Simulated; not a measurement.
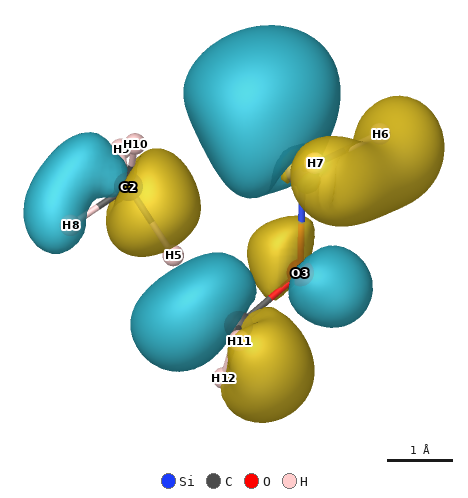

CH4OSi···CH4. The LUMO at ±0.08 Å⁻³ᐟ² (yellow and cyan are the two phases), seen across its widest extent.

A transition-state structure; geometry: PBE0-D4/def2-TZVP.

Computed with RKS PBE0-D4/def2-TZVPP.

```tsv
atom	x (Å)	y (Å)	z (Å)
Si	-1.3283	-0.0255	0.8691
C	1.2772	-0.7039	0.5209
O	-1.3158	0.1812	-0.7763
C	-0.2094	0.5829	-1.4052
H	0.6779	-0.1310	-0.4518
H	-2.7213	-0.4580	1.1834
H	-1.0645	1.2764	1.5595
H	2.2254	-0.6197	-0.0210
H	1.0662	-1.7552	0.6887
H	1.3934	-0.1861	1.4692
H	0.1282	1.6007	-1.2030
H	-0.1291	0.2382	-2.4335
```

Where does this orbital lie, and at what energy?

Answer. By Hirshfeld shares it lies mainly on Si1 (about 35 %), C4 (about 20 %), C2 (about 10 %) and O3 (about 10 %). Its energy is −2.21 eV.

Run time: the PBE0-D4/def2-TZVPP run behind this (12 atoms in its input) needed 14 s on 4 threads of Intel Xeon at 2.5 GHz. The host was shared, so the time is rough. The program was a development build.
